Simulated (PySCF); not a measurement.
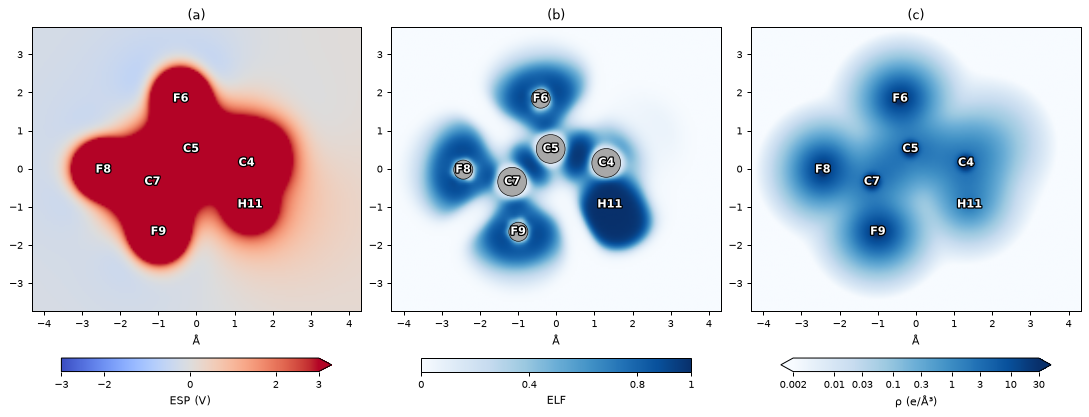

C4H3F3O2. (a) electrostatic potential; (b) ELF; (c) total electron density on the plane of atoms F8, C7 and F9. Grey discs cover the atomic cores in the ELF map.

Geometry: GFN2-xTB.

These are results of PySCF, B3LYP/def2-SVPD, SCF density, gas phase, not measurements.

```yaml
atoms:
  - { symbol: O, position_ang: [1.2374, -0.3498, -1.5424] }
  - { symbol: C, position_ang: [1.8983, -0.2765, -0.5525] }
  - { symbol: O, position_ang: [1.5232, 0.2616, 0.6019] }
  - { symbol: C, position_ang: [0.2013, 0.7990, 0.6606] }
  - { symbol: C, position_ang: [-0.8438, -0.2724, 0.5467] }
  - { symbol: F, position_ang: [-0.8071, -1.2165, 1.5040] }
  - { symbol: C, position_ang: [-1.7603, -0.3572, -0.4112] }
  - { symbol: F, position_ang: [-2.6872, -1.2904, -0.5078] }
  - { symbol: F, position_ang: [-1.8869, 0.5397, -1.3730] }
  - { symbol: H, position_ang: [2.9305, -0.6460, -0.4467] }
  - { symbol: H, position_ang: [0.0552, 1.5258, -0.1446] }
  - { symbol: H, position_ang: [0.1407, 1.2821, 1.6389] }
```

### What do the fields say about this system?

Atoms in the plane: C, F and H.
C–F (1.32 Å): the density is about 2.5 e/Å³ at the midpoint; the ELF peaks at about 0.85 between the atoms: a polar covalent bond.
C–C (1.33 Å): ρ at the midpoint is about 2.4 e/Å³; the ELF peaks at about 0.90 between the atoms; a short, multiple covalent bond.
C–H (1.09 Å): ρ at the midpoint is about 2 e/Å³; the ELF climbs to about 1 towards the hydrogen, as it does in any bond to H (a covalent bond by its length).
C–C (1.50 Å): ρ is about 1.8 e/Å³ halfway; the ELF peaks at about 0.95 between the atoms, as expected for a covalent bond.
The ELF also peaks beside F9, F8 and F6, away from the bonds: lone-pair regions.
Outside the dense part of the molecule the potential is most negative (−0.6 V) near F6.

The TDDFT B3LYP/def2-SVPD run behind this (12 atoms in its input) took 73 s of wall time on one thread (processor not recorded).
